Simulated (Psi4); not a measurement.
# doublet NClO+: levels of theory compared

We compute a comparison of 3 runs (UBHLYP/cc-pVTZ, UM06-2X/cc-pVTZ, UPBE0/cc-pVTZ) of doublet NClO+. 

Program for the calculation: Psi4 1.11.

21 further runs of the same task are left out: 21 that didn't finish.

### 1 Starting point

NClO+: 3 atoms, total charge +1, spin state doublet. As SMILES of the parent species, `O=NCl`. Geometry: relaxed at PBE0-D4/def2-TZVP. That shape belongs to the parent species and isn't relaxed for this state.

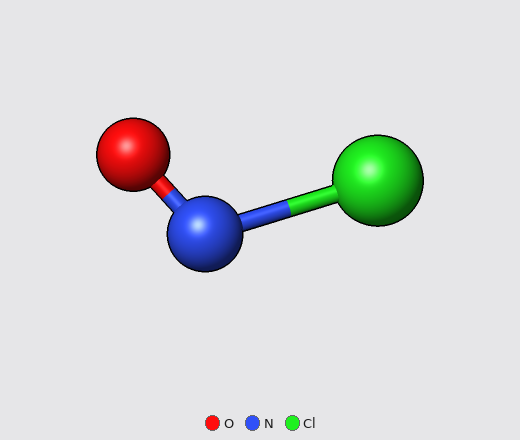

The structure, seen from a chosen angle (oxygen red, nitrogen blue, chlorine green).

### 2 Energy and gradient at UBHLYP/cc-pVTZ (run 1)

File calc.py:

```python
import psi4

psi4.set_memory('2200 MB')
psi4.set_num_threads(1)
psi4.core.set_output_file('run.log', False)

geom = psi4.geometry("""
1 2
O      1.88987730    -0.63935104     0.97109246
N      0.09836024    -1.13298530    -0.06772778
Cl    -1.98823755     1.77237413    -0.90336468
units bohr
symmetry c1
""")

psi4.set_options({
    'basis': 'cc-pVTZ',
    'reference': 'uks',
    'puream': True,
    'e_convergence': 1e-09,
    'd_convergence': 1e-08,
    'scf_type': 'pk',
    'dft_radial_points': 99,
    'dft_spherical_points': 590,
    'maxiter': 100,
})

result, w = psi4.gradient("bhhlyp", molecule=geom, return_wfn=True)
print('gradient / Eh bohr^-1')
print(result.np.round(6))
print(f'energy = {w.energy():.10f} Eh')
for k, v in sorted(psi4.core.scalar_variables().items()):
    print(f'{k:45s} {v:18.10f}')
```

Run with:

```bash
$ python calc.py
```

run.log:

```text
[...]
  Running in c1 symmetry.
[...]
  Nuclear repulsion =   86.249462504847045
[...]
  Multiplicity = 2
[...]
  Nalpha       = 16
  Nbeta        = 15
[...]
    Number of basis functions: 94
[...]
   @UKS iter   1:  -589.57851955571516    4.13046e-02   4.18356e-03 ADIIS/DIIS
[...]
   @UKS iter  21:  -589.66397332438805   -1.08002e-11   7.53753e-09 DIIS
[...]
   @S^2 Observed:                7.997456082E-01
[...]
    Orbital Energies [Eh]
    ---------------------
    Alpha Occupied:
       1A   -103.168461     2A    -20.223317     3A    -15.390785
       4A    -10.231679     5A     -7.894579     6A     -7.873560
       7A     -7.872831     8A     -1.796624     9A     -1.283101
      10A     -1.137255    11A     -0.993093    12A     -0.965598
      13A     -0.954909    14A     -0.715126    15A     -0.690436
      16A     -0.689699
    Alpha Virtual:
      17A     -0.391286    18A     -0.350448    19A     -0.002018
      20A      0.105205    21A      0.134998    22A      0.151430
      23A      0.162735    24A      0.182714    25A      0.184750
[...]
  @UKS Final Energy:  -589.66397332438805
   => Energetics <=
    Nuclear Repulsion Energy =             86.2494625048470454
    One-Electron Energy =                -973.1423774496818169
    Two-Electron Energy =                 319.4313845695045870
    DFT Exchange-Correlation Energy =     -22.2024429490578896
    Empirical Dispersion Energy =           0.0000000000000000
    VV10 Nonlocal Energy =                  0.0000000000000000
    Total Energy =                       -589.6639733243879391
[...]
 Multipole Moments:
 ------------------------------------------------------------------------------------
     Multipole            Electronic (a.u.)      Nuclear  (a.u.)        Total (a.u.)
 ------------------------------------------------------------------------------------
 L = 1.  Multiply by 2.5417464519 to convert [e a0] to [Debye]
 Dipole X            :         -0.3126840            0.7519124            0.4392284
 Dipole Y            :          0.1710361           -0.5940577           -0.4230216
 Dipole Z            :          0.0000000           -0.0000000            0.0000000
 Magnitude           :                                                    0.6098105
[...]
  -Total Gradient:
     Atom            X                  Y                   Z
    ------   -----------------  -----------------  -----------------
       1        0.105919253463     0.048201173976    -0.000000000000
       2       -0.119410001547    -0.051749622629    -0.000000000000
       3        0.013488568416     0.003549853140     0.000000000000
[...]
```

On the terminal:

```text
gradient / Eh bohr^-1
[[ 0.105919  0.048201 -0.      ]
 [-0.11941  -0.05175  -0.      ]
 [ 0.013489  0.00355   0.      ]]
energy = -589.6639733244 Eh
CURRENT ENERGY                                   -589.6639733244
CURRENT REFERENCE ENERGY                         -589.6639733244
DD SOLVATION ENERGY                                 0.0000000000
DFT FUNCTIONAL TOTAL ENERGY                      -589.6639733244
DFT TOTAL ENERGY                                 -589.6639733244
DFT VV10 ENERGY                                     0.0000000000
DFT XC ENERGY                                     -22.2024429491
GRID ELECTRONS ALPHA                               15.9999999541
GRID ELECTRONS BETA                                14.9999999598
GRID ELECTRONS TOTAL                               30.9999999139
NUCLEAR REPULSION ENERGY                           86.2494625048
ONE-ELECTRON ENERGY                              -973.1423774497
PCM POLARIZATION ENERGY                             0.0000000000
PE ENERGY                                           0.0000000000
SCF ITERATION ENERGY                             -589.6639733244
SCF ITERATIONS                                     21.0000000000
SCF TOTAL ENERGY                                 -589.6639733244
TWO-ELECTRON ENERGY                               319.4313845695
XC GRID RADIAL POINTS                              99.0000000000
XC GRID SPHERICAL POINTS                          590.0000000000
XC GRID TOTAL POINTS                           164310.0000000000
```

Run time: 28 s. Hardware: 1 thread of Intel Xeon Platinum 8488C (Sapphire Rapids), shared host; peak memory 0.96 GiB.

### 3 Energy and forces at UM06-2X/cc-pVTZ (run 2)

File input.inp:

```
memory 2200 mb

molecule {
  1 2
  O      1.000080    -0.338330     0.513880
  N      0.052050    -0.599550    -0.035840
  Cl    -1.052130     0.937900    -0.478040
  symmetry c1
  no_reorient
  no_com
}

set globals {
  basis                cc-pVTZ
  reference            uks
  puream               true
  e_convergence        1e-09
  d_convergence        1e-08
  scf_type             pk
  dft_radial_points    99
  dft_spherical_points 590
  maxiter              100
}

e_tot, wfn = gradient("m06-2x", return_wfn=True)
oeprop(wfn, "QUADRUPOLE", "WIBERG_LOWDIN_INDICES", "MAYER_INDICES")
```

Run with:

```bash
$ psi4 -i input.inp -o input.out -n 1
```

input.out, shortened:

```text
[...]
  Running in c1 symmetry.
[...]
  Nuclear repulsion =   86.249462462367376
[...]
  Multiplicity = 2
[...]
  Nalpha       = 16
  Nbeta        = 15
[...]
    Number of basis functions: 94
[...]
   @UKS iter   1:  -589.58175635815792    6.90784e-02   4.33699e-03 DIIS/ADIIS
[...]
   @UKS iter  21:  -589.67053453803976   -2.84217e-12   5.04538e-09 DIIS
[...]
   @S^2 Observed:                7.748407001E-01
[...]
  @UKS Final Energy:  -589.67053453803976
   => Energetics <=
    Nuclear Repulsion Energy =             86.2494624623673758
    One-Electron Energy =                -973.1121667130663582
    Two-Electron Energy =                 317.7254294326556874
    DFT Exchange-Correlation Energy =     -20.5332597199964901
    Empirical Dispersion Energy =           0.0000000000000000
    VV10 Nonlocal Energy =                  0.0000000000000000
    Total Energy =                       -589.6705345380397603
[...]
  -Total Gradient:
     Atom            X                  Y                   Z
    ------   -----------------  -----------------  -----------------
       1        0.070787229837     0.041441720619     0.043405541640
       2       -0.079378596088    -0.048303966272    -0.048870699872
       3        0.008587996111     0.006877229656     0.005464915347
[...]
 Multipole Moments:
 ------------------------------------------------------------------------------------
     Multipole            Electronic (a.u.)      Nuclear  (a.u.)        Total (a.u.)
 ------------------------------------------------------------------------------------
 L = 1.  Multiply by 2.5417464519 to convert [e a0] to [Debye]
 Dipole X            :         17.8362254          -17.9924982           -0.1562728
 Dipole Y            :        -16.9682240           17.0846549            0.1164309
 Dipole Z            :          7.9890897           -8.0625543           -0.0734646
 Magnitude           :                                                    0.2082652
 L = 2.  Multiply by 1.3450342976 to convert [e a0^2] to [Debye ang]
 Quadrupole XX       :       -108.1083583           95.8433183          -12.2650400
 Quadrupole XY       :         67.6380843          -70.3527588           -2.7146745
[...]
```

It took 48 s on 1 thread of Intel Xeon Platinum 8488C (Sapphire Rapids), shared host; peak memory 1.1 GiB.

### 4 Energy and forces at UPBE0/cc-pVTZ (run 3)

File clno.xyz:

```xyz
3
ClNO
O      1.000080    -0.338330     0.513880
N      0.052050    -0.599550    -0.035840
Cl    -1.052130     0.937900    -0.478040
```

File run_ase.py:

```python
import numpy as np
from ase.calculators.psi4 import Psi4
from ase.io import read

a = read('clno.xyz')
calc = Psi4(atoms=a, method='pbe0', basis='cc-pVTZ', memory='2200MB', num_threads=1, charge=1, multiplicity=2, label='calc', reference='uks')
calc.psi4.set_options({'puream': True, 'e_convergence': 1e-09, 'd_convergence': 1e-08, 'scf_type': 'pk', 'dft_radial_points': 99, 'dft_spherical_points': 590, 'maxiter': 100})
a.calc = calc

forces = a.get_forces()
print(f'energy: {a.get_potential_energy():.6f} eV')
print('forces / eV A^-1')
print(np.round(forces, 5))
```

Run with:

```bash
$ python run_ase.py
```

calc.dat:

```text
[...]
  Running in c1 symmetry.
[...]
  Nuclear repulsion =   86.249462462367362
[...]
  Multiplicity = 2
[...]
  Nalpha       = 16
  Nbeta        = 15
[...]
    Number of basis functions: 94
[...]
   @UKS iter   1:  -589.40952481751503    1.11055e-01   3.15886e-03 ADIIS/DIIS
[...]
   @UKS iter  21:  -589.45447557655143   -1.47793e-12   3.46617e-09 DIIS
[...]
   @S^2 Observed:                7.749212302E-01
[...]
    Orbital Energies [Eh]
    ---------------------
    Alpha Occupied:
       1A   -102.086473     2A    -19.727585     3A    -14.952583
       4A     -9.883611     5A     -7.629175     6A     -7.607394
       7A     -7.607207     8A     -1.666674     9A     -1.191690
      10A     -1.043095    11A     -0.913769    12A     -0.890533
      13A     -0.882210    14A     -0.664953    15A     -0.644469
      16A     -0.641318
    Alpha Virtual:
      17A     -0.437568    18A     -0.389077    19A     -0.038812
      20A      0.070835    21A      0.091836    22A      0.113096
      23A      0.118583    24A      0.136244    25A      0.148893
[...]
  @UKS Final Energy:  -589.45447557655143
   => Energetics <=
    Nuclear Repulsion Energy =             86.2494624623673616
    One-Electron Energy =                -973.1971391073976747
    Two-Electron Energy =                 329.9347625787883658
    DFT Exchange-Correlation Energy =     -32.4415615103095334
    Empirical Dispersion Energy =           0.0000000000000000
    VV10 Nonlocal Energy =                  0.0000000000000000
    Total Energy =                       -589.4544755765515447
[...]
 Multipole Moments:
 ------------------------------------------------------------------------------------
     Multipole            Electronic (a.u.)      Nuclear  (a.u.)        Total (a.u.)
 ------------------------------------------------------------------------------------
 L = 1.  Multiply by 2.5417464519 to convert [e a0] to [Debye]
 Dipole X            :         -0.3094253            0.6856402            0.3762148
 Dipole Y            :          0.2252305           -0.5914381           -0.3662076
 Dipole Z            :         -0.1460304            0.3136485            0.1676181
 Magnitude           :                                                    0.5511274
[...]
  -Total Gradient:
     Atom            X                  Y                   Z
    ------   -----------------  -----------------  -----------------
       1        0.055434660878     0.042588746866     0.035081572964
       2       -0.067325640738    -0.049485301895    -0.042365941827
       3        0.011887895194     0.006900075952     0.007283050264
[...]
```

The script printed:

```text
energy: -16039.873279 eV
forces / eV A^-1
[[-2.85056 -2.19    -1.80397]
 [ 3.46202  2.54464  2.17854]
 [-0.6113  -0.35482 -0.37451]]
```

Run time: 29 s. Hardware: 1 thread of Intel Xeon Platinum 8488C (Sapphire Rapids), shared host; peak memory 1 GiB.

### 5 All runs side by side

```csv
run,level,energy (Eh),HOMO energy (eV),LUMO energy (eV),⟨S²⟩,wall time
1,UBHLYP/cc-pVTZ,-589.663973,-18.36,-12.65,0.800,28 s
2,UM06-2X/cc-pVTZ,-589.670535,-18.32,-12.94,0.775,48 s
3,UPBE0/cc-pVTZ,-589.454476,-17.02,-13.97,0.775,29 s
```

### 6 What came out

```
                                 quantity          value
                      run 3: total energy  -589.45448 Eh
run 3: HOMO energy (highest over α and β)      -17.02 eV
 run 3: LUMO energy (lowest over α and β)      -13.97 eV
                              run 3: ⟨S²⟩          0.775
          run 3: largest force on an atom     4.817 eV/Å
```

In words: Totals of different functionals can't be ranked against each other. All runs together took 1.7 min, the longest 48 s.
